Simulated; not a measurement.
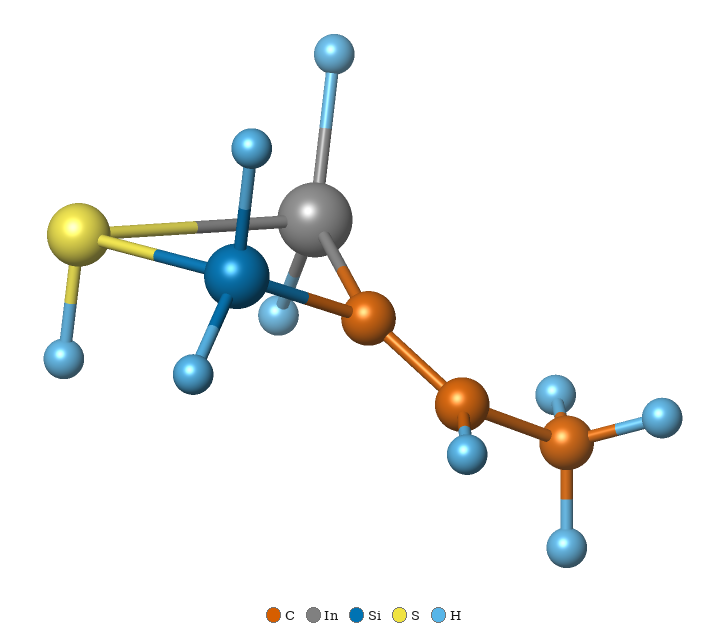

The picture shows the input geometry.

The calculation was set up as follows.

```yaml
crystal:
  periodic: [false, false, false]
  atoms:
    - {symbol: C, position_ang: [0.912875, -1.068144, 2.013154]}
    - {symbol: C, position_ang: [1.079933, -0.073124, 0.915772]}
    - {symbol: C, position_ang: [0.323063, 0.026622, -0.178538]}
    - {symbol: In, position_ang: [-1.547595, -0.995439, -0.685886]}
    - {symbol: Si, position_ang: [0.489152, 1.288152, -1.491104]}
    - {symbol: S, position_ang: [-1.600652, 1.554030, -2.107665]}
    - {symbol: H, position_ang: [0.805466, -0.567766, 2.981015]}
    - {symbol: H, position_ang: [0.038783, -1.703789, 1.853848]}
    - {symbol: H, position_ang: [1.796451, -1.710681, 2.090971]}
    - {symbol: H, position_ang: [1.916698, 0.616630, 1.068368]}
    - {symbol: H, position_ang: [-1.551890, -2.090462, -2.017068]}
    - {symbol: H, position_ang: [-2.864412, -0.843320, 0.419546]}
    - {symbol: H, position_ang: [1.077264, 2.610508, -1.140910]}
    - {symbol: H, position_ang: [1.096863, 0.790299, -2.752012]}
    - {symbol: H, position_ang: [-1.971988, 2.166484, -0.969492]}
basis:
  gaussian: {orbitals: def2-SVP}
magnetization: {spin_polarized: true, initial_magnetization: 0}
hamiltonian: {xc: {name: PBE}}
correlation: {method: rpa}
md: {timestep: 1 fs, n_steps: 50, ensemble: nve, temperature: 1000, initial_velocities: maxwell_boltzmann, seed: 632}
```

Command:

```sh
dft run in.yaml --threads 2 --pin off --events-out ev --progress --plain --max-ram 20480MiB --backend cpu
```

What the program printed:

```
Error: forces are implemented only for Hartree–Fock and Kohn–Sham states of molecules, for MP2, coupled cluster and FCI on these and for active spaces without a correction or with SC-NEVPT2: ask for no forces
```

The input was rejected before any iteration.

The calculation behind this (15 atoms in its input) lasted 0.05 s of wall time on 2 threads of AMD EPYC 7R13. The host was shared, so the time is rough. The program was a development build.
